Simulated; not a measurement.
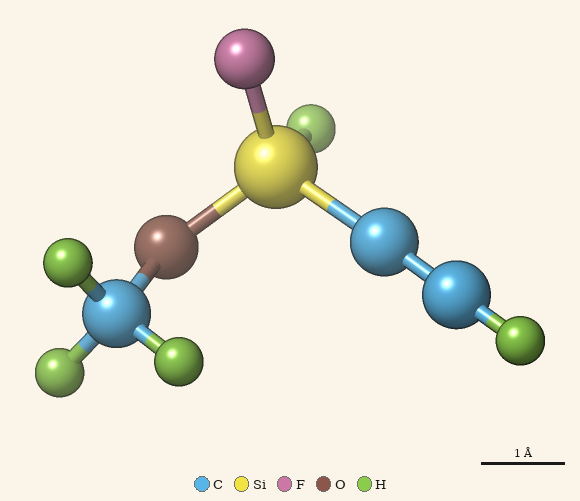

This is the input geometry for a relaxation of C3H5FOSi. Style: ball-and-stick. Shown at a tilt.

The start comes from PBE-D4/def2-SVP.

Computed with RKS PBE0-D4/def2-TZVP.

The input:
```yaml
crystal:
  periodic: [false, false, false]
  atoms:
    - {symbol: C, position_ang: [1.502183, -1.016433, 1.920075]}
    - {symbol: C, position_ang: [0.785651, -1.071169, 0.923476]}
    - {symbol: Si, position_ang: [-0.327228, -1.131256, -0.532766]}
    - {symbol: F, position_ang: [0.622643, -1.353306, -1.846166]}
    - {symbol: O, position_ang: [-1.184566, 0.280955, -0.659388]}
    - {symbol: C, position_ang: [-0.640547, 1.587568, -0.549685]}
    - {symbol: H, position_ang: [2.137890, -0.973955, 2.795796]}
    - {symbol: H, position_ang: [-1.318451, -2.236869, -0.469569]}
    - {symbol: H, position_ang: [0.039726, 1.683356, 0.326361]}
    - {symbol: H, position_ang: [-0.075059, 1.869778, -1.464875]}
    - {symbol: H, position_ang: [-1.476843, 2.304331, -0.422761]}
basis:
  gaussian: {orbitals: def2-TZVP}
hamiltonian: {xc: pbe0, dispersion: d4}
relax: {f_tol: 0.005, max_steps: 150}
```

**What does the optimiser find from here?**

After 8 geometry steps the energy has fallen by 2.61 kcal/mol. Largest force component: 1.5 eV/Å at the start, 0.00099 eV/Å at the end. The largest move after the best rigid fit is that of F4, 0.058 Å. Largest moves by element: F 0.058 Å, H 0.048 Å, O 0.032 Å, Si 0.029 Å, C 0.024 Å. Among the contacts that change: Si3–F4 1.636 → 1.593 Å, Si3–O5 1.657 → 1.617 Å, C1–C2 1.229 → 1.206 Å, C6–H10 1.112 → 1.093 Å. The run took roughly 120 core-seconds on a shared host.

The structure at the end:

```xyz
11

C     1.4834   -1.0243    1.9070
C     0.7833   -1.0540    0.9256
Si   -0.3185   -1.1048   -0.5238
F     0.6148   -1.3273   -1.7953
O    -1.1546    0.2731   -0.6526
C    -0.6346    1.5838   -0.5568
H     2.1065   -1.0019    2.7721
H    -1.2884   -2.2069   -0.4602
H     0.0599    1.6757    0.2841
H    -0.1168    1.8621   -1.4787
H    -1.4696    2.2675   -0.4009
```

After the run, drawn alike:

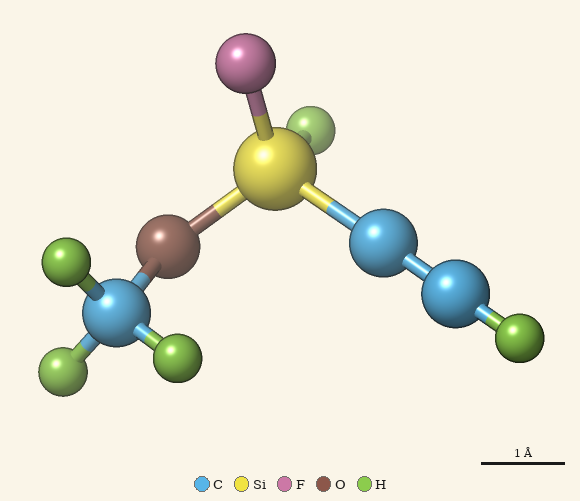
